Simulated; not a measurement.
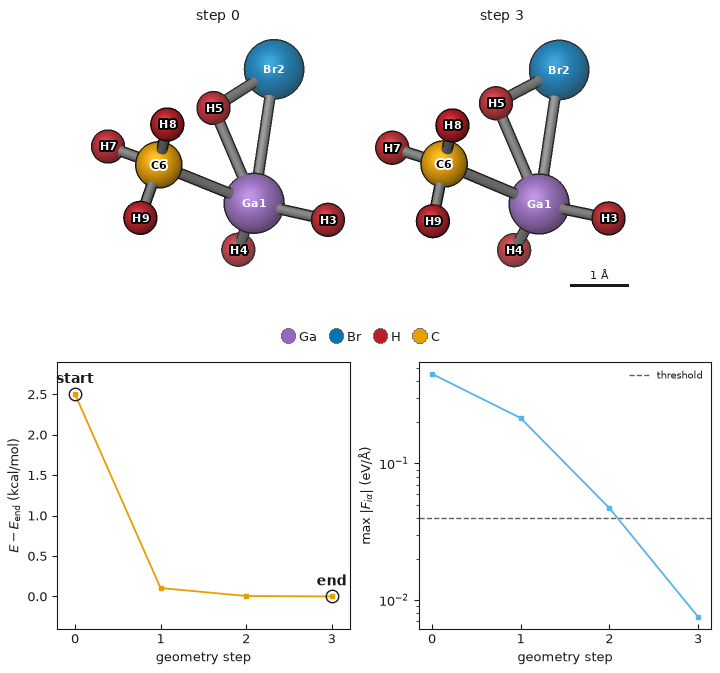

First and last geometry of a constrained relaxation of CH₆BrGa, with the history of the run. A ball-and-stick model, seen from a free direction.

The reaction that was planned forms Ga1–C6, Br2–H5 and breaks Ga1–Br2, H5–C6 (atoms numbered from 1 in input order).

All numbers below come from an electronic-structure code, RKS PBE0-D4/def2-SVP. (held fixed: the distance between atoms 1 (Ga) and 6 (C), the distance between atoms 2 (Br) and 5 (H), the distance between atoms 1 (Ga) and 2 (Br), the distance between atoms 5 (H) and 6 (C), counting from 1; force threshold 0.04 eV/Å; at most 150 steps)

Did the run converge, and what did it change?

Answer. It converged. The atom that moves furthest after the best rigid fit is H9 (0.19 Å). By element the largest moves are H 0.19 Å, C 0.04 Å, Ga 0.02 Å, Br 0.02 Å. Among the contacts that change: Ga1–H5 1.816 → 1.923 Å, Ga1–H3 1.548 → 1.561 Å, C6–H9 1.101 → 1.106 Å. Among the angles between lasting bonds that change: H3–Ga1–H4 118.7° → 128.6°, Ga1–C6–H9 101.3° → 92.0°, H3–Ga1–C6 117.3° → 111.4°. After 3 geometry steps the energy has fallen by 2.50 kcal/mol. Largest force component left free by the constraints: 0.45 eV/Å at the start, 0.0076 eV/Å at the end.

```tsv
step	E − E(0), kcal/mol	largest force component, eV/Å
0	0.00	0.4518
1	-2.40	0.2147
2	-2.50	0.0472
3	-2.50	0.0076
```

The PBE0-D4/def2-SVP run behind this (9 atoms in its input) took 7.5 s of wall time on 4 threads of Arm Neoverse V2. The command was `dft run in.yaml --threads 4 --pin off --events-out ev --progress --plain --max-ram 9574MiB`. The host was shared, so the time is rough. The program was a development build.
